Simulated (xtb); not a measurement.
# One shape, several levels: C2H5FOSi (SMILES C[Si]1(F)CO1)

Aim: a comparison of 3 runs (GFN2-xTB, GFN0-xTB, GFN1-xTB) of C2H5FOSi. 

The results are computed with xtb 6.7.1.

2 further runs of the same task are left out: 1 that didn't finish, 1 set aside as unsound or not needed.

## Step 1: Starting point

C2H5FOSi has 10 atoms, charge 0, and is taken as a singlet. As SMILES, `C[Si]1(F)CO1`. The shape was relaxed beforehand at GFN2-xTB.

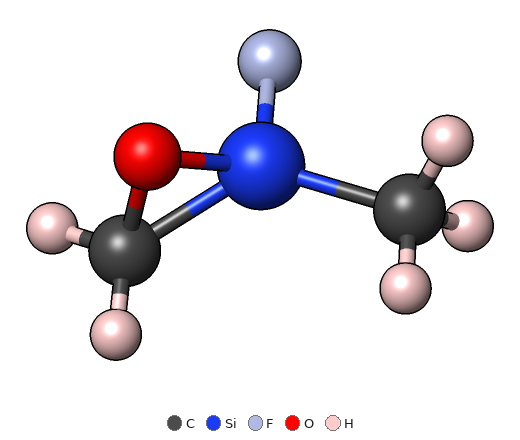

The structure, seen from a chosen angle (carbon dark grey, silicon blue, fluorine light blue, oxygen red, hydrogen pink).

## Step 2: Energy and gradient at GFN2-xTB (run 1)

Input file start.xyz:

```xyz
10
C2H5FOSi
C      0.17040    -1.20800     1.09514
Si     0.48811     0.22412    -0.07112
F      2.06140     0.37935    -0.37894
C     -0.65617     1.01457    -1.27245
O     -0.30566     1.64875     0.03247
H      0.66249    -2.10887     0.74267
H      0.55900    -0.98214     2.08461
H     -0.89047    -1.41225     1.19200
H     -1.71052     0.78652    -1.32069
H     -0.29537     1.60676    -2.10080
```

Command:

```
$ xtb start.xyz --json --grad -c 0 --parallel 1 | tee start.out
```

Standard output:

```text
* xtb version 6.7.1
[...]
          :  # basis functions                  31          :
[...]
          :  # electrons                        30          :
[...]
          :  Hamiltonian                  GFN2-xTB          :
[...]
          :  net charge                          0          :
          :  unpaired electrons                  0          :
[...]
   *** convergence criteria satisfied after 12 iterations ***
[...]
         ::                     SUMMARY                     ::
         :::::::::::::::::::::::::::::::::::::::::::::::::::::
         :: total energy             -17.388430827445 Eh    ::
         :: gradient norm              0.000552843991 Eh/a0 ::
         :: HOMO-LUMO gap              5.339758208120 eV    ::
         ::.................................................::
         :: SCC energy               -17.537379661787 Eh    ::
         :: -> isotropic ES            0.051805541760 Eh    ::
         :: -> anisotropic ES         -0.000573030284 Eh    ::
         :: -> anisotropic XC          0.002719508728 Eh    ::
         :: -> dispersion             -0.004993052944 Eh    ::
         :: repulsion energy           0.148948834342 Eh    ::
         :: add. restraining           0.000000000000 Eh    ::
         :: total charge              -0.000000000000 e     ::
         :::::::::::::::::::::::::::::::::::::::::::::::::::::
[...]
        15        2.0000           -0.3935239             -10.7083 (HOMO)
        16                         -0.1972914              -5.3686 (LUMO)
[...]
     #   Z          covCN         q      C6AA      α(0)
     1   6          3.653    -0.193    24.641     7.128
     2  14          3.234     0.616   128.732    23.577
     3   9          0.705    -0.249    11.770     4.051
     4   6          3.569    -0.050    22.324     6.876
     5   8          1.606    -0.384    20.575     6.122
     6   1          0.925     0.053     2.281     2.362
     7   1          0.925     0.059     2.216     2.328
     8   1          0.925     0.057     2.231     2.336
     9   1          0.926     0.043     2.415     2.430
    10   1          0.926     0.049     2.332     2.388
[...]
     #   Z sym  total        # sym  WBO       # sym  WBO       # sym  WBO
 ---------------------------------------------------------------------------
     1   6      3.990 --     6      0.988     8      0.987     7      0.980
                             2      0.886
     2  14      4.000 --     5      1.142     3      1.075     1      0.886
                             4      0.870
     3   9      1.212 --     2      1.075
     4   6      3.857 --     9      0.990    10      0.986     5      0.919
                             2      0.870
     5   8      2.171 --     2      1.142     4      0.919
     6   1      0.997 --     1      0.988
     7   1      0.997 --     1      0.980
     8   1      0.997 --     1      0.987
     9   1      0.998 --     4      0.990
    10   1      0.998 --     4      0.986
[...]
molecular dipole:
                 x           y           z       tot (Debye)
 q only:       -0.315      -1.033      -0.073
   full:       -0.381      -1.098       0.101       2.964
molecular quadrupole (traceless):
[...]
          | TOTAL ENERGY              -17.388430827445 Eh   |
          | GRADIENT NORM               0.000552843991 Eh/α |
          | HOMO-LUMO GAP               5.339758208120 eV   |
           -------------------------------------------------
[...]
```

Standard error:

```text
normal termination of xtb
```

Run time: 0.026 s. Hardware: 1 thread of Arm Neoverse V1, shared host.

## Step 3: Energy and forces at GFN0-xTB (run 2)

Input file mol.xyz:

```xyz
10

C      0.17040000    -1.20800000     1.09514000
Si     0.48811000     0.22412000    -0.07112000
F      2.06140000     0.37935000    -0.37894000
C     -0.65617000     1.01457000    -1.27245000
O     -0.30566000     1.64875000     0.03247000
H      0.66249000    -2.10887000     0.74267000
H      0.55900000    -0.98214000     2.08461000
H     -0.89047000    -1.41225000     1.19200000
H     -1.71052000     0.78652000    -1.32069000
H     -0.29537000     1.60676000    -2.10080000
```

Command:

```
$ xtb --gfn 0 -u 0 --grad -- mol.xyz > mol.out
```

Standard output:

```text
* xtb version 6.7.1
[...]
          :  # basis functions                  36          :
[...]
          :  # electrons                        30          :
[...]
 Zeroth order Hamiltonian       ...        0 min,  0.000 sec ( 15.425%)
[...]
         ::                     SUMMARY                     ::
         :::::::::::::::::::::::::::::::::::::::::::::::::::::
         :: total energy             -15.889105720107 Eh    ::
         :: gradient norm              0.032651892031 Eh/a0 ::
         :: HOMO-LUMO gap              4.540464253108 eV    ::
         ::.................................................::
         :: H0 energy                -15.926189784681 Eh    ::
         :: repulsion energy           0.170987849947 Eh    ::
         :: electrostat energy        -0.119265102400 Eh    ::
         :: -> Gsolv                   0.000000000000 Eh    ::
         ::    -> Gsasa                0.000000000000 Eh    ::
         ::    -> Gshift               0.000000000000 Eh    ::
         :: dispersion energy         -0.002288547109 Eh    ::
         :: short-range corr.         -0.012350135864 Eh    ::
         :: add. restraining           0.000000000000 Eh    ::
         :: total charge              -0.000000000000 e     ::
         :::::::::::::::::::::::::::::::::::::::::::::::::::::
[...]
        15        2.0000           -0.3999052             -10.8820 (HOMO)
        16                         -0.2330462              -6.3415 (LUMO)
[...]
     #   Z          covCN         q      C6AA      α(0)
     1   6          3.653    -0.713    44.294     9.662
     2  14          3.234     0.719   157.289    25.234
     3   9          0.705    -0.285    12.211     4.026
     4   6          3.569    -0.243    29.259     7.944
     5   8          1.606    -0.397    20.665     6.147
     6   1          0.925     0.205     1.074     1.620
     7   1          0.925     0.217     1.018     1.578
     8   1          0.925     0.206     1.069     1.617
     9   1          0.926     0.139     1.468     1.895
    10   1          0.926     0.152     1.380     1.837
[...]
     #   Z sym  total        # sym  WBO       # sym  WBO       # sym  WBO
 ---------------------------------------------------------------------------
     1   6      3.930 --     2      0.992     8      0.960     6      0.957
                             7      0.954
     2  14      4.109 --     5      1.071     3      1.020     1      0.992
                             4      0.915
     3   9      1.085 --     2      1.020
     4   6      3.839 --     9      0.973    10      0.970     5      0.937
                             2      0.915
     5   8      2.088 --     2      1.071     4      0.937
     6   1      0.984 --     1      0.957
     7   1      0.984 --     1      0.954
     8   1      0.984 --     1      0.960
     9   1      1.003 --     4      0.973
    10   1      1.002 --     4      0.970
[...]
          | TOTAL ENERGY              -15.889105720107 Eh   |
          | GRADIENT NORM               0.032651892031 Eh/α |
          | HOMO-LUMO GAP               4.540464253108 eV   |
           -------------------------------------------------
[...]
```

Standard error:

```text
normal termination of xtb
```

Wall time 0.022 s (1 thread of Arm Neoverse V1, shared host).

## Step 4: Energy and forces at GFN1-xTB (run 3)

Input file coord:

```
$coord
      0.322009331636     -2.282789158548      2.069514668123  c
      0.922394218691      0.423525419051     -0.134397321983  si
      3.895481433304      0.716867605377     -0.716092817666  f
     -1.239981591196      1.917259434262     -2.404582007280  c
     -0.577613687253      3.115685947977      0.061359407267  o
      1.251924660303     -3.985186732440      1.403442900976  h
      1.056356903666     -1.855975616040      3.939341976656  h
     -1.682744422196     -2.668765719503      2.252553540554  h
     -3.232414330695      1.486307391541     -2.495742395532  h
     -0.558168405431      3.036336348004     -3.969936642614  h
$end
```

Command:

```
$ xtb -c 0 --grad --gfn1 --json -- coord | tee coord.out
```

Standard output:

```text
* xtb version 6.7.1
[...]
[WARNING] Please study the warnings concerning your input carefully
-1- prog_main_parseArguments: The use of '--gfn1' is discouraged, please use '--gfn 1' next time
########################################################################
[...]
          :  # basis functions                  36          :
[...]
          :  # electrons                        30          :
[...]
          :  Hamiltonian                  GFN1-xTB          :
[...]
          :  net charge                          0          :
          :  unpaired electrons                  0          :
[...]
   *** convergence criteria satisfied after 10 iterations ***
[...]
         ::                     SUMMARY                     ::
         :::::::::::::::::::::::::::::::::::::::::::::::::::::
         :: total energy             -18.690315258455 Eh    ::
         :: gradient norm              0.042512562023 Eh/a0 ::
         :: HOMO-LUMO gap              5.298551851914 eV    ::
         ::.................................................::
         :: SCC energy               -18.836338215236 Eh    ::
         :: -> electrostatic           0.051410743140 Eh    ::
         :: repulsion energy           0.148787499516 Eh    ::
         :: dispersion energy         -0.002764542735 Eh    ::
         :: halogen bond corr.         0.000000000000 Eh    ::
         :: add. restraining           0.000000000000 Eh    ::
         :: total charge              -0.000000000000 e     ::
         :::::::::::::::::::::::::::::::::::::::::::::::::::::
[...]
        15        2.0000           -0.4074145             -11.0863 (HOMO)
        16                         -0.2126963              -5.7878 (LUMO)
[...]
     #   Z sym  total        # sym  WBO       # sym  WBO       # sym  WBO
 ---------------------------------------------------------------------------
     1   6      3.982 --     2      1.035     8      0.952     6      0.950
                             7      0.940
     2  14      4.731 --     5      1.317     3      1.229     1      1.035
                             4      0.981
     3   9      1.311 --     2      1.229
     4   6      3.827 --     2      0.981     9      0.974    10      0.967
                             5      0.821
     5   8      2.227 --     2      1.317     4      0.821
     6   1      1.000 --     1      0.950
     7   1      0.997 --     1      0.940
     8   1      1.000 --     1      0.952
     9   1      1.018 --     4      0.974
    10   1      1.015 --     4      0.967
[...]
          | TOTAL ENERGY              -18.690315258455 Eh   |
          | GRADIENT NORM               0.042512562023 Eh/α |
          | HOMO-LUMO GAP               5.298551851914 eV   |
           -------------------------------------------------
[...]
```

Standard error:

```text
normal termination of xtb
```

Wall time 0.026 s (1 thread of Arm Neoverse V1, shared host).

## Step 5: All runs side by side

| run | level | energy (Eh) | dipole moment (D) | HOMO energy (eV) | LUMO energy (eV) | wall time |
| --- | --- | --- | --- | --- | --- | --- |
| 1 | GFN2-xTB | -17.388431 | 2.96 | -10.71 | -5.37 | 0.026 s |
| 2 | GFN0-xTB | -15.889106 | 3.20 | -10.88 | -6.34 | 0.022 s |
| 3 | GFN1-xTB | -18.690315 | 3.37 | -11.09 | -5.79 | 0.026 s |

## Step 6: What came out

| quantity | value |
| --- | --- |
| run 3: total energy | -18.69032 Eh |
| run 3: dipole moment | 3.37 D |
| run 3: HOMO energy | -11.09 eV |
| run 3: LUMO energy | -5.79 eV |
| run 3: HOMO–LUMO gap | 5.30 eV |
| run 3: dispersion energy | -7.26 kJ/mol |
| run 3: largest force on an atom | 1.132 eV/Å |

What this shows: The dipole moment (its size) runs from 2.96 D (GFN2-xTB) to 3.37 D (GFN1-xTB). The HOMO–LUMO gap runs from 4.54 eV (GFN0-xTB) to 5.34 eV (GFN2-xTB). Force-field and semi-empirical energies have zeros of their own, so their totals don't compare. All runs together took 0.074 s, the longest 0.026 s.
